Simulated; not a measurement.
Be3Fe: single-point calculation

The run: single-point calculation of Be3Fe (Fm-3m, 4 atoms in the cell). Method and program: DFT PBE, scalar-relativistic, plane waves, PAW, spin-polarised.

The structure was made by swapping elements on the sites of another compound; it need not be a known phase. It belongs to a series of runs on one base structure; here: BiF3 (D0_3) type (Fm-3m, No. 225). Figures and captions count atoms from 1; the log counts them from 0 in places.

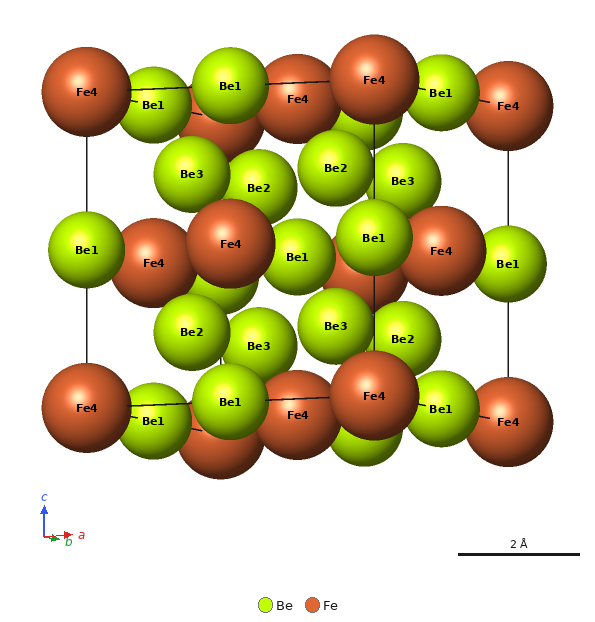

*The input geometry (spheres-only view of the cell 4 times as large as that of the calculation, set on its symmetry axes, seen at an oblique angle; atoms are numbered from 1 in the order of the input).*

### Key numbers

| quantity | value |
| --- | --- |
| outcome | converged |
| space group (tolerance 0.01 Å) | Fm-3m (225) |
| electrons treated | 22 |
| free energy | −4758.9746 eV |
| Fermi energy | 10.651 eV |
| gap on the k-point mesh | none (metallic) |
| net moment of the cell | 1.07 μB |
| integrated absolute moment | 1.26 μB |
| pressure | −9.70 GPa |
| largest force (length of the vector) | under 0.001 eV/Å |
| hardware | 1 thread of Arm Neoverse V2, 24 GiB of memory available, shared host |
| wall time | 2.2 s |
| peak memory | 0.28 GiB |

### Notes

The cell is under a tension of 9.7 GPa at this level, so it is not at its equilibrium volume.

### The input
```yaml
crystal:
  lattice:
    - [0.0, 2.629371969, 2.629371969]
    - [2.629371969, 0.0, 2.629371969]
    - [2.629371969, 2.629371969, 0.0]
  atoms:
    - { symbol: Be, position: [0.5, 0.5, 0.5] }
    - { symbol: Be, position: [0.25, 0.25, 0.25] }
    - { symbol: Be, position: [0.75, 0.75, 0.75] }
    - { symbol: Fe, position: [0.0, 0.0, 0.0], spin: 4.0 }
basis:
  ecutwfc: 420
kpoints:
  mp_grid: { grid: [6, 6, 6] }
hamiltonian:
  xc: pbe
scf:
  occupations: { method: gaussian, width: 0.1 }
  lower_state_search: "off"
output:
  forces: true
  stress: true
  eigenvalues: true
  populations: true
magnetization:
  spin_polarized: true
```

Run as:
```bash
dft run input.yaml --threads 1 --pin off --max-ram 2560MiB --backend cpu --events-out ev --progress --plain --runs-dir out
```

### Output
```
Engine: dft, aarch64-unknown-linux-gnu
Pseudopotentials: kind: paw
Pseudopotential: Be, paw, valence charge 2, recommended cutoff 420 eV (normal), Be.paw
Pseudopotential: Fe, paw, valence charge 16, recommended cutoff 420 eV (normal), Fe.paw
Functional definition: PBE
  parameter kappa = 0.804
  parameter beta = 0.06672455060314922
  exchange = pbe_x(kappa = kappa, mu = beta*pi^2/3)
  correlation = pbe_c(beta = beta)
Crystal: 4 atoms, lattice volume = 36.357 Å³
Basis set: ecut = 420 eV, 725 PW (Γ), exchange–correlation on 50×50×50 points (8 copies of the dense FFT grid, shifted against one another)
Bands: 17, of which v1, the nominal top of the filled ones, is band 11 counted from 1 (10 counted from 0)
Symmetry: 48 space group operations
Space group: Fm-3m (ITA 225), of the structure as read, at distance tolerance 3.3e-5 Å
Magnetic group: BNS 225.116 (UNI 1618), of the structure as read, at distance tolerance 3.3e-5 Å
k-points: 16 of 216
Non-local potential: Be, projectors of the file, l = 0: 2, l = 1: 2, l = 2: 1
Non-local potential: Fe, projectors of the file, l = 0: 3, l = 1: 2, l = 2: 3, l = 3: 1
PAW form: soft (Blöchl's): semilocal exchange-correlation on the pseudo side does not see the compensation charge
PAW one-centre angular grid: Be, 110 points (default); XC on 64 Gauss nodes
PAW one-centre angular grid: Fe, 590 points (default); XC on 64 Gauss nodes
Initial density: superposition of atomic densities (chi_scale 0.1, normalization cell)
Starting moments: Σ|m| = 4 μB on 1 of 4 sites
Initial wavefunctions: pseudopotential atomic-orbital guess
Functional: x = pbe(κ = 0.804, μ = 0.2195149727645171), c = pbe(β = 0.06672455060314922)
SCF iter   1: F=—  HF=-4758.468496 eV  |F-HF|=—  |Δ(HF+E_count)|=         —  Δρ=8.68e-2 (↑8.68e-2 ↓3.40e-2)  dr2=1.09e0  dr2_m=1.16e0  M=2.856 μB ∫|m|=3.074 μB  β_m=0.30  ethr=3.10e-3  ⟨swp⟩=5.1  Hψ=2474  notcnv=0
preconditioner: auto → Kerker (q_TF=auto, 2.509 Å⁻¹)  [metal: Δε(μ)=0.047 eV  Ē_g=8.130 eV  σ=0.100 eV  W_gap=0.26  n_scr=14 (ndim 8)  ℏωp=23.0 eV  f_vac=0.000  D(μ)=2.06/eV (n_scr^D=14)]
spin=Collinear: Kerker preconditioning applied to the charge; magnetization (m = ρ↑ − ρ↓) channel mixes plain (no charge-response kernel on spin).
SCF iter   2: F=—  HF=-4758.320484 eV  |F-HF|=—  |Δ(HF+E_count)|=   1.48e-1  Δρ=6.70e-2 (↑6.15e-2 ↓6.70e-2)  dr2=2.44e-2  dr2_m=1.37e0  M=2.782 μB ∫|m|=2.937 μB  β_m=0.30  ethr=3.10e-3  ⟨swp⟩=2.4  Hψ=1037  notcnv=0  defer=33
Mixer restart at iter 2: flushing history
spin-set hold released at iteration 2 (the charge has settled, or the pull on large starting moments outlasts its swing): the magnetisation degrees of freedom join the quasi-Newton model from the next iteration; the mixer history was flushed
SCF iter   3: F=—  HF=-4758.427899 eV  |F-HF|=—  |Δ(HF+E_count)|=   1.07e-1  Δρ=5.73e-2 (↑5.51e-2 ↓5.73e-2)  dr2=1.65e-2  dr2_m=1.05e0  M=2.586 μB ∫|m|=2.790 μB  β_m=0.37  ethr=1.11e-4  ⟨swp⟩=2.4  Hψ=968  notcnv=0  defer=34
SCF iter   4: F=—  HF=-4758.846002 eV  |F-HF|=—  |Δ(HF+E_count)|=   4.18e-1  Δρ=6.06e-2 (↑2.40e-2 ↓6.06e-2)  dr2=5.52e-1  dr2_m=5.83e-1  M=1.686 μB ∫|m|=2.082 μB  β_m=0.56  ethr=7.49e-5  ⟨swp⟩=2.2  Hψ=1074  notcnv=0  defer=35
SCF iter   5: F=—  HF=-4758.995334 eV  |F-HF|=—  |Δ(HF+E_count)|=   1.49e-1  Δρ=2.15e-2 (↑2.15e-2 ↓1.02e-2)  dr2=2.18e-1  dr2_m=1.77e-2  M=1.123 μB ∫|m|=1.455 μB  β_m=0.59  ethr=7.49e-5  ⟨swp⟩=2.6  Hψ=1277  notcnv=0  defer=35
SCF iter   6: F=—  HF=-4758.954565 eV  |F-HF|=—  |Δ(HF+E_count)|=   4.08e-2  Δρ=1.69e-2 (↑4.94e-3 ↓1.69e-2)  dr2=8.80e-2  dr2_m=2.72e-2  M=0.908 μB ∫|m|=1.123 μB  β_m=0.80  ethr=7.49e-5  ⟨swp⟩=2.0  Hψ=1165  notcnv=0  defer=34
SCF iter   7: F=—  HF=-4758.973315 eV  |F-HF|=—  |Δ(HF+E_count)|=   1.87e-2  Δρ=5.83e-3 (↑2.83e-3 ↓5.83e-3)  dr2=1.62e-2  dr2_m=2.27e-3  M=1.071 μB ∫|m|=1.280 μB  β_m=0.90  ethr=7.49e-5  ⟨swp⟩=2.5  Hψ=981  notcnv=0  defer=33
SCF iter   8: F=—  HF=-4758.974223 eV  |F-HF|=—  |Δ(HF+E_count)|=   9.08e-4  Δρ=1.42e-3 (↑1.24e-3 ↓1.42e-3)  dr2=3.88e-5  dr2_m=5.65e-4  M=1.080 μB ∫|m|=1.288 μB  β_m=0.95  ethr=7.37e-5  ⟨swp⟩=2.1  Hψ=674  notcnv=0  defer=33
SCF iter   9: F=—  HF=-4758.974624 eV  |F-HF|=—  |Δ(HF+E_count)|=   4.01e-4  Δρ=6.88e-4 (↑6.88e-4 ↓2.87e-4)  dr2=1.21e-4  dr2_m=4.24e-5  M=1.071 μB ∫|m|=1.262 μB  β_m=0.97  ethr=1.76e-7  ⟨swp⟩=2.1  Hψ=931  notcnv=0  defer=33
SCF iter  10: F=—  HF=-4758.974623 eV  |F-HF|=—  |Δ(HF+E_count)|=   1.26e-6  Δρ=8.30e-4 (↑2.46e-4 ↓8.30e-4)  dr2=1.61e-4  dr2_m=9.01e-5  M=1.075 μB ∫|m|=1.270 μB  β_m=0.94  ethr=1.76e-7  ⟨swp⟩=2.0  Hψ=778  notcnv=0  defer=33
SCF iter  11: F=—  HF=-4758.974630 eV  |F-HF|=—  |Δ(HF+E_count)|=   7.40e-6  Δρ=1.85e-4 (↑9.35e-5 ↓1.85e-4)  dr2=4.87e-6  dr2_m=6.21e-6  M=1.073 μB ∫|m|=1.266 μB  β_m=0.97  ethr=1.76e-7  ⟨swp⟩=1.6  Hψ=628  notcnv=0  defer=33
SCF iter  12: F=-4758.974631 eV  HF=-4758.974631 eV  |F-HF|=4.69e-9  |Δ(HF+E_count)|=   7.13e-7  Δρ=3.73e-6 (↑3.27e-6 ↓3.73e-6)  dr2=1.15e-9  dr2_m=3.10e-9  M=1.072 μB ∫|m|=1.264 μB  ethr=4.55e-10  ⟨swp⟩=6.2  Hψ=2246  notcnv=0
SCF 1 converged in 12 iterations: F = -4758.974631 eV  dr2 = 1.15e-9
  greatest PAW one-centre occupation: 1.001 electrons in one spin orbital (limit 2), on the Fe atom at site 3 (counted from 0), in its partial waves of l = 1
```

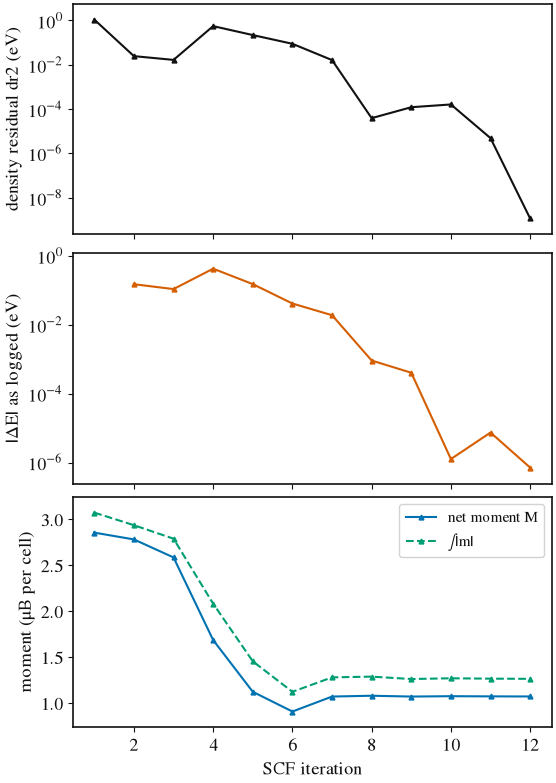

*Convergence of the self-consistent field: density residual dr2, size of the energy change and magnetic moment against the SCF iteration.*

The residual falls unevenly and jumps up by a factor of two or more 2 times on the way down. The net moment goes from 2.9 to 1.1 μB per cell.

```
SCF converged after 12 iterations
Magnetization: 1.0724 μB (11.5362 up, 10.4638 down)
Absolute magnetization: 1.2644 μB (∫|ρ↑−ρ↓|, with the PAW one-centre terms)
Spin contamination: 0.0367 ħ² per cell (⟨S²⟩ above its minimum at these occupations)
Per-site moments (μB) at R_I (Å): [(-0.024983708938779336, 0.9393049549754928), (-0.016736967043910398, 0.9393049549754928), (-0.01673696704391044, 0.9393049549754928), (1.0596320561352701, 0.9393049549754928)]
Free energy (F): -4758.974631 eV
Harris-Foulkes:  -4758.974631 eV  (|F-HF|=4.69e-9)
Internal energy: -4758.967498 eV  (E = F + TS)
E sigma→0 (E₀):  -4758.971065 eV
Entropy (-TS):   -0.007133 eV (-1.783 meV/atom)
Fermi energy:    10.650758 eV
--- Per-component energies (eV) ---
  E_band       = -295.278616
  E_kinetic    = 414.959394
  E_local      = -3046.219623  (includes V_loc(G=0)·N_el)
  E_nonlocal   = 230.439573
  E_hartree    = 1311.759341
  E_xc         = -176.851508
  E_vxc        = -213.770071  (∫ρ·V_xc dr)
  E_paw        = -1545.239994  (= ΣΔE_a)
  E_vpaw       = -304.207331  (= ΣTr[D̂ρ^β])
  E_aug_tail   = 0.000716  (compensation charges beyond the density's cutoff)
  E_ewald      = -1947.815397
  E_smearing   = -0.007133  (= −TS)
  E_closure    = -0.000000  (closes the sum)
  Σ components = -4758.974631   (vs F -4758.974631, Δ=0.00e0)
--- Forces (eV/Å), atoms counted from 1 ---
  atom   1  Be     0.00000000    -0.00000000    -0.00000000
  atom   2  Be     0.00000000    -0.00000000     0.00000000
  atom   3  Be    -0.00000000     0.00000000     0.00000000
  atom   4  Fe    -0.00000000     0.00000000    -0.00000000
  max |Σ_I F_I| component: 6.94e-18 eV/Å
--- Stress (GPa, compression-positive) ---
       -9.704987      -0.000000      -0.000000
       -0.000000      -9.704987      -0.000000
       -0.000000       0.000000      -9.704987
  P = ⅓ Tr σ = -9.7050 GPa (-97.050 kbar)
--- Band table (eV; the first three rows and the last of 32) ---
  k-point 0 ↑: bands = ["-76.3161", "-42.4063", "-42.4063", "-42.4063", "0.7399", "7.8531", "7.8531", "7.8531", "9.1490", "9.1490", "13.5204", "13.5204", "13.5204", "15.8636", "15.8636", "15.8636", "17.8624"]
  k-point 1 ↑: bands = ["-76.3160", "-42.4075", "-42.4066", "-42.4066", "1.1198", "7.4106", "7.9208", "7.9208", "8.9750", "8.9750", "11.9023", "13.5535", "13.5535", "15.5752", "15.5752", "15.9146", "17.9955"]
  k-point 2 ↑: bands = ["-76.3159", "-42.4100", "-42.4070", "-42.4070", "2.2296", "5.9877", "7.7827", "7.7827", "9.1389", "9.1389", "10.1626", "13.3284", "13.3284", "14.4404", "14.4404", "16.2195", "19.1422"]
  k-point 15 ↓: bands = ["-75.1058", "-41.2264", "-41.2251", "-41.2245", "5.0692", "5.7169", "6.6164", "6.7407", "9.5121", "10.2410", "10.3589", "10.7783", "11.5908", "16.4790", "16.5986", "18.8051", "20.1635"]
--- Löwdin populations: 4 sites ---
  site symbol       q [e]    m [muB]
     0     Be      1.0923    -0.0062
     1     Be      1.1109    -0.0020
     2     Be      1.1109    -0.0020
     3     Fe     16.6672     1.1430
  spilling = 0.091756 (of n_electrons = 22.000000)
```

### File populations.tsv
```
# site	symbol	l	j	q_up	q_dn
# orbitals = lowdin
# n_electrons = 22.000000
# spilling = 0.091756
0	Be	0_2S	-	0.543066	0.549236
1	Be	0_2S	-	0.554436	0.556482
2	Be	0_2S	-	0.554436	0.556482
3	Fe	0_3S	-	0.994471	0.994427
3	Fe	0_4S	-	0.632154	0.564758
3	Fe	1_3P	-	2.998322	2.998013
3	Fe	2_3D	-	4.280186	3.204900
```

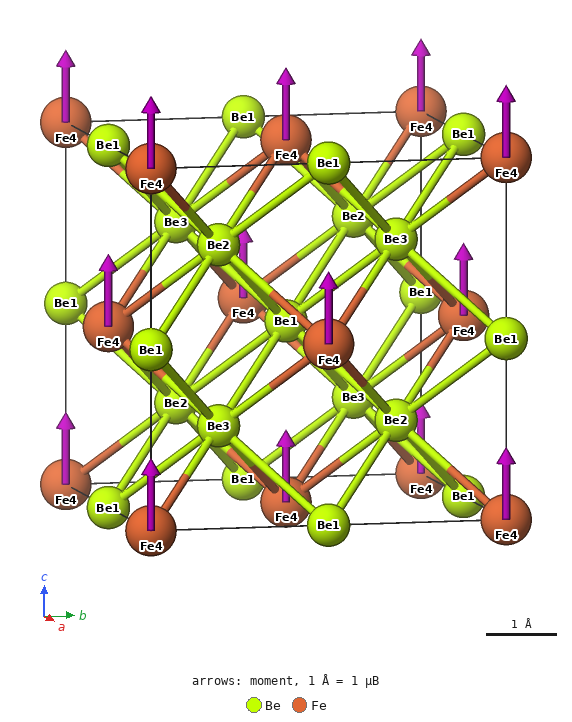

*Magnetic moments of the sites as pink arrows (ball-and-stick view of the cell 4 times as large as that of the calculation, set on its symmetry axes, seen slightly off an axis; atoms are numbered from 1 in the order of the input); small moments hardly show. The run is collinear, so the axis drawn is arbitrary.*

Site moments: Fe4 (1.06 μB). They are counted near the atoms and needn't add up to the moment of the cell.
